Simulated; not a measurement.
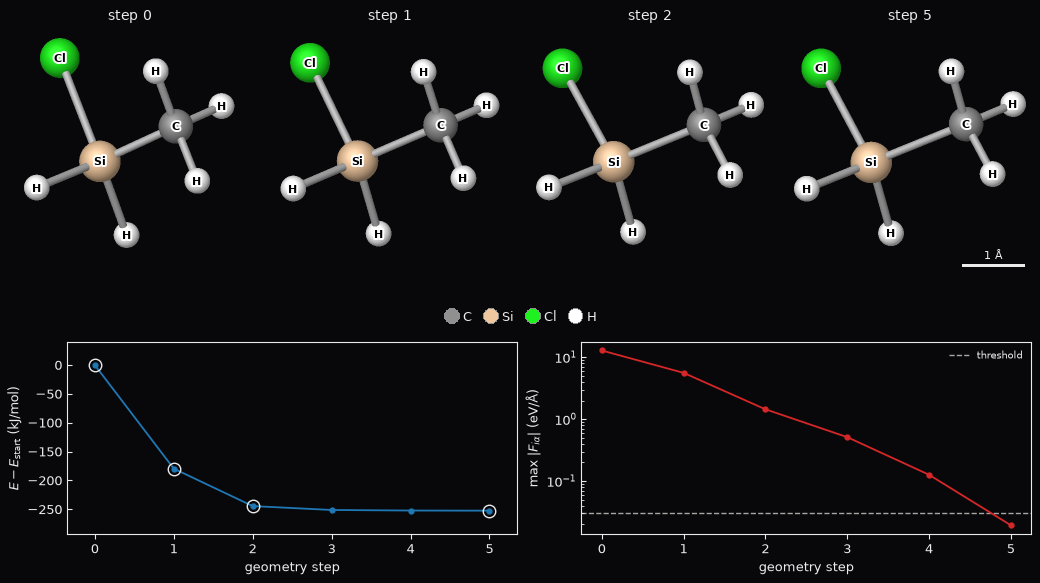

Frames of a relaxation of CH5ClSi, marked on the history of the run. A ball-and-stick model, seen at a tilt.

All numbers below come from an electronic-structure code, RKS PBE-D4/def2-SVP. (force threshold 0.03 eV/Å; at most 250 steps)

Question: What happens along the run?

Answer: The Cl atom moves most after the best rigid fit: 0.38 Å. Largest moves by element: Cl 0.38 Å, H 0.30 Å, C 0.20 Å, Si 0.17 Å. Some distances before and after: C–Si 1.517 → 1.877 Å, H–Si 1.571 → 1.503 Å, C–H 1.158 → 1.108 Å, Cl–Si 2.116 → 2.091 Å. Bond angles that change, for instance: C–Si–Cl 100.6° → 109.6°, Si–C–H 100.9° → 109.6°, H–C–H 113.7° → 108.4°. The energy falls by 252.4 kJ/mol in 5 geometry steps. Largest force component: 13 eV/Å at the start, 0.019 eV/Å at the end. Cost: 8 s on 2 threads of Arm Neoverse V1, on a shared host. From step 0 to 1: the Cl atom moves most (0.20 Å), energy −179.5 kJ/mol. From step 1 to 2: the Cl atom moves most (0.16 Å), energy −64.9 kJ/mol. From step 2 to 5: Si and H atoms move most (0.05 Å), energy −7.97 kJ/mol.

```tsv
step	E − E(0), kJ/mol	largest force component, eV/Å
0	0.00	12.8385
1	-179.51	5.5916
2	-244.39	1.4440
3	-251.16	0.5130
4	-252.13	0.1267
5	-252.36	0.0194
```
